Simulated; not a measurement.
**What a change does: single-point calculation on C2H6CuN**

System: C2H6CuN (Cu(NH3)(vinyl)).
Method of run A: RKS r2SCAN-D4/def2-TZVP.

The geometry comes from this level: PBE-D4/def2-SVP. Text and figures count atoms from 1; the logs count them from 0 in places.

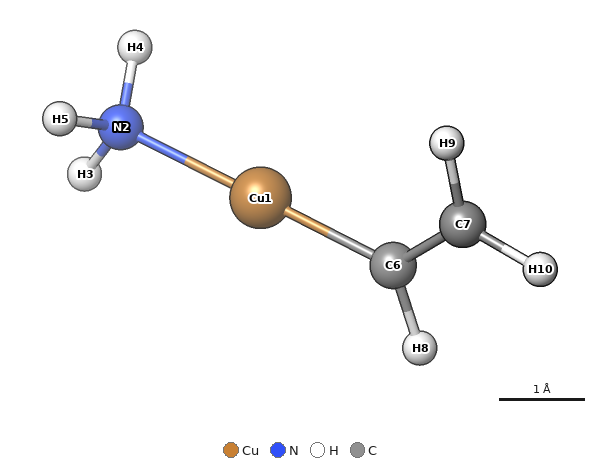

**Figure 1.** The structure (ball-and-stick view, seen at a tilt; atoms are numbered from 1 in the order of the input). Sticks mark near contacts.

## Input file, run A
```yaml
crystal:
  periodic: [false, false, false]
  atoms:
    - {symbol: Cu, position_ang: [-0.082050, -0.305248, 0.396670]}
    - {symbol: N, position_ang: [-0.086937, -0.316728, 2.370487]}
    - {symbol: H, position_ang: [-0.375384, -1.230163, 2.752910]}
    - {symbol: H, position_ang: [-0.733054, 0.384599, 2.763496]}
    - {symbol: H, position_ang: [0.844190, -0.113012, 2.764546]}
    - {symbol: C, position_ang: [-0.083060, -0.307168, -1.474111]}
    - {symbol: C, position_ang: [0.202937, 0.738736, -2.284162]}
    - {symbol: H, position_ang: [-0.342476, -1.250410, -2.003994]}
    - {symbol: H, position_ang: [0.475784, 1.737336, -1.895608]}
    - {symbol: H, position_ang: [0.180040, 0.662059, -3.390224]}
basis:
  gaussian: {orbitals: def2-TZVP, initial_orbitals: start.molden}
hamiltonian: {xc: r2scan, dispersion: d4}
scf: {omitted_lower_state_checks: [starts]}
output: {orbitals: {seedname: orbitals}}
```

Launched with:
```bash
dft run in.yaml --threads 4 --pin off --events-out ev --progress --plain --max-ram 3916MiB
```

Hardware: 4 threads of Arm Neoverse V1, 23 GiB of memory available, shared host.

## Output (run A)
```
Functional definition: r2SCAN
  parameter k0 = 0.174
  parameter k1 = 0.065
  parameter a1 = 4.9479
  exchange = r2scan_x(k0 = k0, k1 = k1, a1 = a1)
  correlation = r2scan_c
these checks for a lower state are left out or cut short: starts
1232 factors; their error is unknown
mean field evaluation 1: about -48301.5917 eV, gradient 6.0e0 eV
mean field evaluation 2: about -48301.6573 eV, gradient 1.9e-1 eV
mean field evaluation 4: about -48301.6052 eV, gradient 3.8e-4 eV
mean field -48301.60516857 eV, -1775.0512499411 hartree, gradient 1.6e-5 eV, S^2 0.000000; 0 other end points of the search recorded, 0 dependent functions left out
reference -48301.60518632 eV, -1775.0512505935 hartree; 27, 27 occupied and 147, 147 virtual orbitals, 1232 factors
Total energy: -48301.64394866 eV, -1775.0526750832 hartree
Checks for a lower state left out: starts
```

For run B the input was changed thus:
```diff
-hamiltonian: {xc: r2scan, dispersion: d4}
+hamiltonian: {xc: pbe0, dispersion: d4}
```

Predict how the results change.

The total energies belong to different models, so their difference says nothing on which is more stable or more accurate. The HOMO goes from −4.58 to −5.59 eV. The LUMO goes from −0.72 to −0.54 eV. On the same kind of shared host run B took about 0.66 times as long.

## Output (run B)
```
Functional definition: PBE0
  parameter a = 0.25
  parameter kappa = 0.804
  parameter beta = 0.06672455060314922
  exchange = (1 - a)*pbe_x(kappa = kappa, mu = beta*pi^2/3) + a*exact_x
  correlation = pbe_c(beta = beta)
these checks for a lower state are left out or cut short: starts
1321 factors; their error is unknown
mean field evaluation 1: about -48290.2674 eV, gradient 1.2e2 eV
mean field evaluation 2: about -48292.7799 eV, gradient 3.8e0 eV
mean field evaluation 4: about -48292.8799 eV, gradient 5.1e-1 eV
mean field evaluation 8: about -48292.8803 eV, gradient 2.1e-5 eV
mean field -48292.88026670 eV, -1774.7306157112 hartree, gradient 2.1e-5 eV, S^2 0.000000; 0 other end points of the search recorded, 0 dependent functions left out
reference -48292.88030812 eV, -1774.7306172336 hartree; 27, 27 occupied and 147, 147 virtual orbitals, 1321 factors
Total energy: -48293.01318206 eV, -1774.7355002606 hartree
Checks for a lower state left out: starts
```

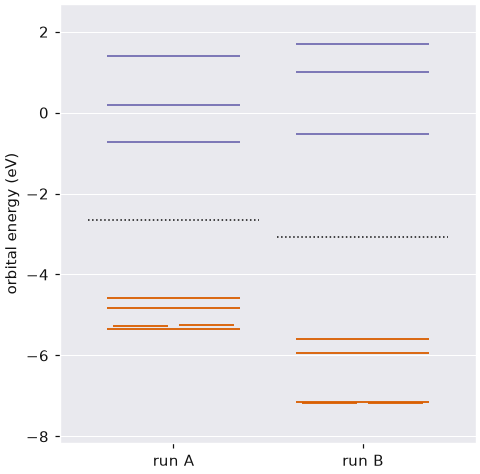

**Figure 2.** The five highest filled and three lowest empty orbital energies of the two runs; the dotted lines part filled from empty levels. The HOMO–LUMO gap is 3.87 eV in run A and 5.05 eV in run B.

## The two runs side by side

| quantity | run A | run B |
| --- | --- | --- |
| outcome | converged | converged |
| total energy (hartree) | −1775.052675 | −1774.735500 |
| HOMO (eV) | −4.58 | −5.59 |
| LUMO (eV) | −0.72 | −0.54 |
| basis functions | 174 | 174 |
| wall time (shared host) | 3.5 s | 2.3 s |
